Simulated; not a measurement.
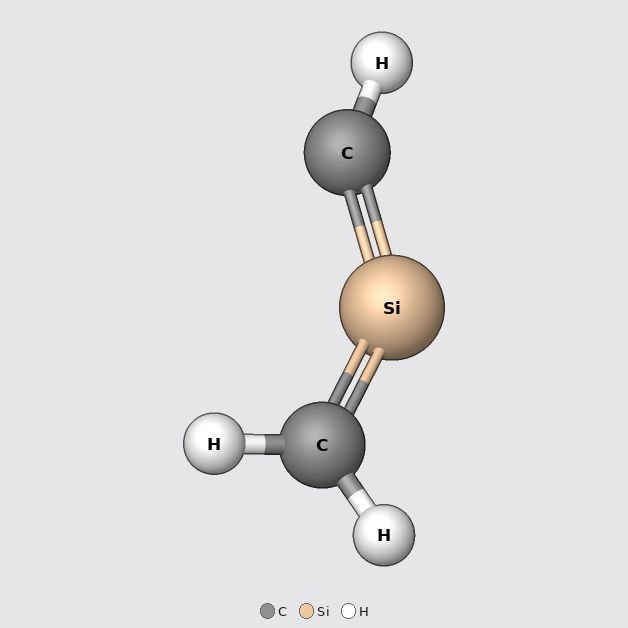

State: neutral, doublet. Computed geometry: PBE0-D4/def2-TZVP optimisation. No frequency run is at hand to confirm it as a minimum. Level of theory: UKS PBE0-D4/def2-TZVPP.

What is the ⟨S²⟩ of the determinant?

1.026.

Estimate the HOMO energy (Kohn–Sham orbital).

−6.84 eV.

The determinant isn't a pure spin state (⟨S²⟩ up to 1.03).

The PBE0-D4/def2-TZVPP run behind this (6 atoms in its input) took 3.4 s of wall time on 2 threads of Arm Neoverse V2. The host was shared with other jobs. The program was a development build.
